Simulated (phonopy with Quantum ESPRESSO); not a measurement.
# How the atoms of SnO₂ vibrate

A single layer of SnO₂ with a hexagonal cell, 2.0 Å from its lowest to its highest nuclei, with a = 3.168 Å in the plane. Drawn are two of the zone-centre modes. The arrows give direction and relative size of each atom's displacement. Modes computed with LDA in Quantum ESPRESSO and phonopy by finite displacements in a 1 × 1 × 1 supercell.

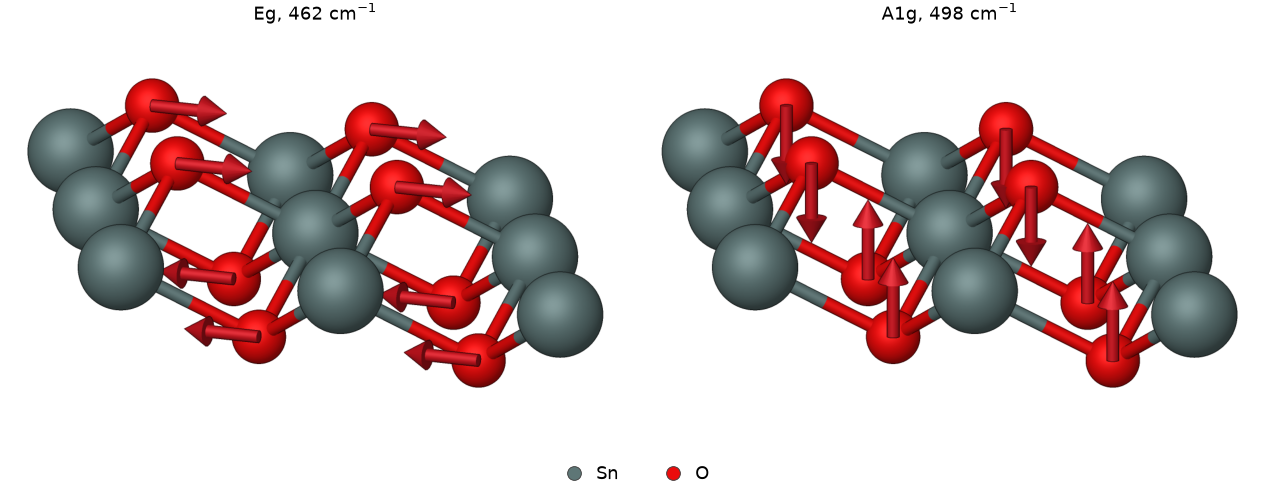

- The Eg mode at 462 cm⁻¹ is twofold, so the motion can also point elsewhere; in it only O atoms move.
- The A1g mode at 498 cm⁻¹: only O atoms move.

Measured cost: 4.6 min on 2 threads of Arm Neoverse V1, shared host (Quantum ESPRESSO, forces on displaced supercells, LDA, SnO2, 3 atoms, k-mesh 9×9×1, supercell 1×1×1).

[This study's Quantum ESPRESSO runs used version 7.5.]
